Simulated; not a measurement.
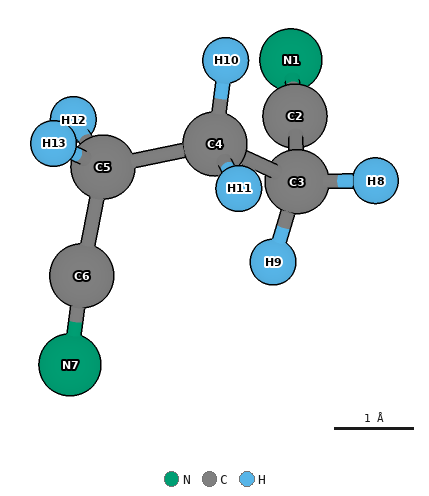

**Figure 1.** The structure as given in the input (ball-and-stick view, seen at a tilt; atoms are numbered from 1 in the order of the input).

# C5H6N2: one change and its effect

System: C5H6N2, charge +1, multiplicity 2.
Method of the first run: UKS PBE-D4/def2-TZVPP.

The geometry comes from this level: PBE0-D4/def2-TZVP. Text and figures count atoms from 1; the logs count them from 0 in places.

## Input, the first run
```yaml
crystal:
  periodic: [false, false, false]
  atoms:
    - { symbol: "N", position_ang: [2.61974653, 1.21452531, -0.03392523] }
    - { symbol: C, position_ang: [1.88625979, 0.34608047, -0.31958617] }
    - { symbol: C, position_ang: [0.98340862, -0.70305084, -0.61363591] }
    - { symbol: C, position_ang: [0.10798264, -1.11882211, 0.66581816] }
    - { symbol: C, position_ang: [-0.93426301, -0.07741516, 0.99640681] }
    - { symbol: C, position_ang: [-1.86064851, 0.18602845, -0.06345818] }
    - { symbol: "N", position_ang: [-2.56086108, 0.38493251, -0.97264386] }
    - { symbol: H, position_ang: [1.53483785, -1.58791399, -0.94312117] }
    - { symbol: H, position_ang: [0.25585587, -0.37915473, -1.37559004] }
    - { symbol: H, position_ang: [0.7666334, -1.29087479, 1.51650137] }
    - { symbol: H, position_ang: [-0.34156127, -2.06674216, 0.36156582] }
    - { symbol: H, position_ang: [-0.53411414, 0.86592058, 1.38548312] }
    - { symbol: H, position_ang: [-1.52727668, -0.49719356, 1.84186528] }
magnetization:
  spin_polarized: true
  initial_magnetization: 1
total_charge: 1
basis:
  gaussian: { orbitals: def2-TZVPP }
hamiltonian:
  xc: pbe
  dispersion: d4
```

Command:
```bash
dft run input.yaml --threads 4 --pin off --max-ram 10240MiB --backend cpu --events-out ev --progress --plain --runs-dir out
```

Hardware: 4 threads of Arm Neoverse N1, 98 GiB of memory available, shared host.

## Output (the first run)
```
Engine: dft, aarch64-unknown-linux-gnu
Functional definition: PBE
  parameter kappa = 0.804
  parameter beta = 0.06672455060314922
  exchange = pbe_x(kappa = kappa, mu = beta*pi^2/3)
  correlation = pbe_c(beta = beta)
1564 factors; their error is unknown
mean field evaluation 1: about -8225.9781 eV, gradient 6.2e1 eV
mean field evaluation 2: about -8206.5951 eV, gradient 8.4e1 eV
mean field evaluation 4: about -8240.9406 eV, gradient 2.1e1 eV
mean field evaluation 8: about -8243.4472 eV, gradient 5.4e0 eV
mean field evaluation 16: about -8243.6752 eV, gradient 5.4e-2 eV
mean field evaluation 32: about -8243.6752 eV, gradient 6.1e-5 eV
mean field evaluation 64: about -8243.1159 eV, gradient 3.0e0 eV
mean field -8243.67524281 eV, -302.9494774094 hartree, gradient 8.9e-6 eV, S^2 0.752702; 10 other end points of the search recorded, 0 dependent functions left out
reference -8243.67528483 eV, -302.9494789538 hartree; 25, 24 occupied and 276, 277 virtual orbitals, 1564 factors
Total energy: -8243.92213685 eV, -302.9585505980 hartree
```

For the second run the input was changed thus:
```diff
-  xc: pbe
+  xc: r2scan
```

How does the second run compare with the first run?

The total energies belong to different methods, so their difference says nothing on which is more stable or more accurate. The functional changes from PBE to r2SCAN. On the same kind of shared host the second run took about 1.9 times as long.

## Output (the second run)
```
Engine: dft, aarch64-unknown-linux-gnu
Functional definition: r2SCAN
  parameter k0 = 0.174
  parameter k1 = 0.065
  parameter a1 = 4.9479
  exchange = r2scan_x(k0 = k0, k1 = k1, a1 = a1)
  correlation = r2scan_c
1564 factors; their error is unknown
mean field evaluation 1: about -8234.9527 eV, gradient 5.6e1 eV
mean field evaluation 2: about -8227.2761 eV, gradient 6.6e1 eV
mean field evaluation 4: about -8245.5431 eV, gradient 2.3e1 eV
mean field evaluation 8: about -8249.0310 eV, gradient 2.6e0 eV
mean field evaluation 16: about -8249.0592 eV, gradient 4.1e-2 eV
mean field evaluation 32: about -8249.0592 eV, gradient 1.6e-5 eV
mean field evaluation 64: about -8248.6643 eV, gradient 3.7e0 eV
mean field -8249.05923665 eV, -303.1473355338 hartree, gradient 1.6e-5 eV, S^2 0.757417; 10 other end points of the search recorded, 0 dependent functions left out
reference -8249.05925019 eV, -303.1473360311 hartree; 25, 24 occupied and 276, 277 virtual orbitals, 1564 factors
Total energy: -8249.12552232 eV, -303.1497714873 hartree
```

## The two runs side by side

| quantity | the first run | the second run |
| --- | --- | --- |
| outcome | converged | converged |
| total energy (hartree) | −302.958551 | −303.149771 |
| ⟨S²⟩ | 0.753 | 0.757 |
| basis functions | 301 | 301 |
| wall time (shared host) | 27 s | 52 s |
